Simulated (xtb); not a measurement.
# CH6BGaS (SMILES SB[CH2][GaH2]) in xtb

Aim: an optimisation and a trajectory of CH6BGaS.

The results are computed with xtb 6.7.1.

5 further runs of the same task are left out: 2 that didn't finish, 3 set aside as unsound or not needed.

## (1) The structure to begin with

CH6BGaS: 10 atoms, total charge 0, spin state singlet. SMILES: `SB[CH2][GaH2]`. The shape comes from GFN2-xTB, which is rough for such elements, and wasn't checked as a minimum. This is one conformer, not always the lowest. The run starts from this shape.

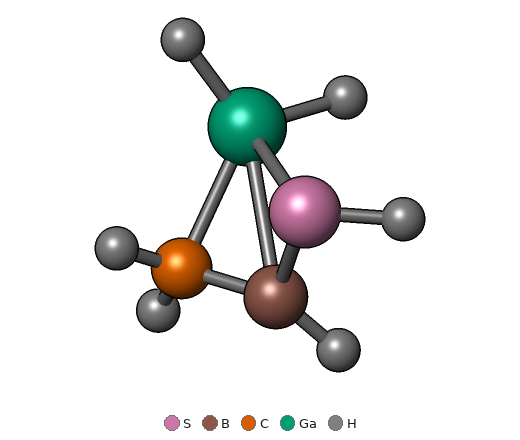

Viewed from a chosen angle; sulfur pink, boron brown, carbon orange, gallium teal, hydrogen grey.

## (2) The input as written

File xcontrol:

```
$md
   temp=200
   time=0.5
   step=1
   dump=25
   hmass=1
   shake=0
$opt
   exact rf
   maxcycle=50
$end
```

File struc.xyz:

```xyz
10

Xx    -1.07408000     0.39686000    -1.36812000
B     -0.90365000    -0.67521000     0.14483000
C      0.51561000    -1.14207000     0.37042000
Ga     0.95872000     0.89821000     0.09428000
H     -2.08734000     1.15658000    -0.96054000
H     -1.79374000    -0.68502000     0.90064000
H      0.75251000    -1.74407000     1.24545000
H      1.07956000    -1.51000000    -0.49716000
H      0.49291000     2.06762000     1.01624000
H      2.05950000     1.23711000    -0.94603000
```

On the command line:

```sh
$ xtb struc.xyz --input xcontrol --gfn 0 --omd > xtb.out 2> xtb.err
```

Standard output:

```text
* xtb version 6.7.1
########################################################################
[ERROR] Program stopped due to fatal error
-2- reading geometry input 'struc.xyz' failed
-1- Error: Cannot map symbol to atomic number
 --> struc.xyz:3:1-2
  |
3 | Xx    -1.07408000     0.39686000    -1.36812000
  | ^^ unknown element
  |
########################################################################
```

Standard error:

```text
ERROR STOP
Error termination. Backtrace:
abnormal termination of xtb
```

It took 0.037 s on 1 thread of Intel Xeon 6975P-C (Granite Rapids), shared host.

## (3) What went wrong

The program refused the input.

The log says `| ^^ unknown element`. What is wrong: the input names an element that the program doesn't know.
